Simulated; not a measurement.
The system is 1T-HfTe2, 3 layers.

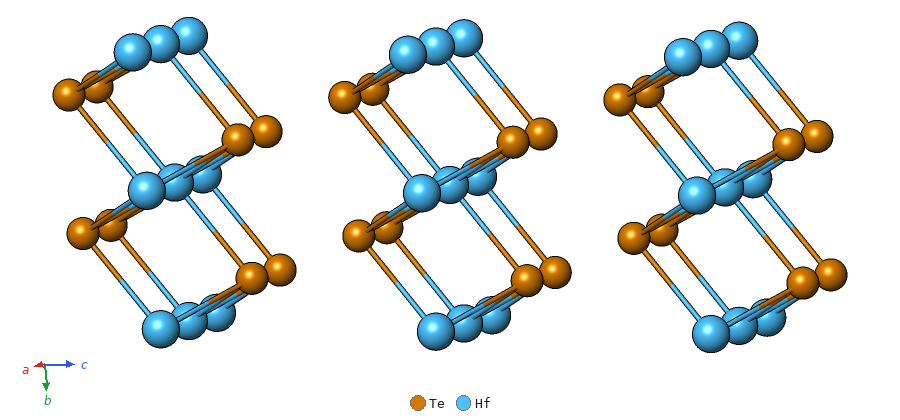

The structure (tellurium orange, hafnium blue). 2×2×1 cells are drawn. Some periodic images of atoms are drawn too.

The cell holds 9 atoms: 6 Te and 3 Hf. Its edges and angles: a = 3.793 Å, b = 3.793 Å, c = 33.484 Å, α = 90.0°, β = 90.0°, γ = 120.0°. Vacuum lies along c.

```xyz
9
Lattice="3.7933 0.0000 0.0000 -1.8966 3.2851 0.0000 0.0000 0.0000 33.4835" Properties=species:S:1:pos:R:3
Te    1.8966    1.0950    8.5000
Hf    0.0000    0.0000   10.3168
Te    0.0000    2.1900   12.1194
Te    1.8966    1.0950   14.9394
Hf    0.0000    0.0000   16.7418
Te    0.0000    2.1900   18.5441
Te    1.8966    1.0950   21.3641
Hf    0.0000    0.0000   23.1667
Te    0.0000    2.1900   24.9835
```

Level of theory: plane-wave DFT, PBEsol, built-in PAW. Settings: cutoff 420 eV, 12×12×1 k-mesh, smearing width 0.05 eV, surface 1T-HfTe2, 3 layers. The slab has an inversion centre, so with spin-orbit coupling every level stays doubly degenerate, and a Rashba splitting of one face can't be read off as a split pair. Image-potential states are missing at this level, since the potential falls off too fast in the vacuum.

Shares of the projected weight; 9 atomic layers.

**Question.** Predict the electronic bands.

An even count of 174 valence electrons could fill 87 bands, but bands overlap in energy here, so the system is a metal. Of the bands kept, 9 cross the Fermi level on this path.

Electronic bands along the path, in eV, zero at the Fermi level:

| point | band 84 | band 85 | band 86 | band 87 | band 88 | band 89 | band 90 | band 91 |
| --- | --- | --- | --- | --- | --- | --- | --- | --- |
| Γ | 0.70 | 0.74 | 0.74 | 0.87 | 0.87 | 1.10 | 1.10 | 1.16 |
| M | -1.22 | -1.13 | -0.78 | -0.56 | -0.30 | -0.09 | -0.04 | 2.98 |
| K | -2.25 | -2.25 | -2.05 | -2.05 | 1.81 | 1.81 | 1.89 | 1.99 |
| Γ | 0.70 | 0.74 | 0.74 | 0.87 | 0.87 | 1.10 | 1.10 | 1.16 |

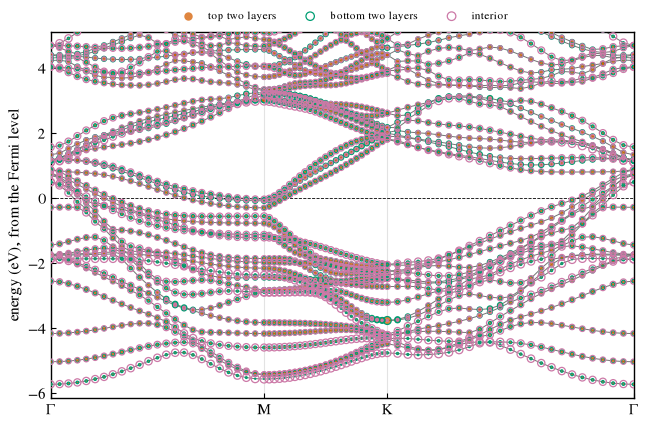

Electronic bands along the path; dots are coloured as in the legend, and their area grows with the weight.

Wall times in the study that this comes from, which may hold more runs than are used here (HfTe2, 9 atoms, k-mesh 12×12×1, cutoff 420 eV), all on 4 threads of Arm Neoverse N1, shared host:

| run | level | runs | wall time |
| --- | --- | --- | --- |
| cell relaxation | PBEsol-D3(BJ) | 1 | 9.8 min |
| SCF, bands and DOS | PBEsol | 1 | 4.8 min |
| SCF and bands | PBE, spin-orbit | 2 | 25 to 30 min each |

[Logs are printed without paths, hosts, clocks, repeated set-up lines and the standing remarks that a program may print on its own settings, such as how far it seeks lower states.]

[Hosts, paths, dates, database ids (printed as entryN), source tags and the programs' standing remarks are cut or masked in the printed files.]

[Maps of the electrostatic potential energy from the program leave out the sawtooth potential of an applied field or a dipole correction, so their vacuum need not be flat; planar profiles and work functions include it.]
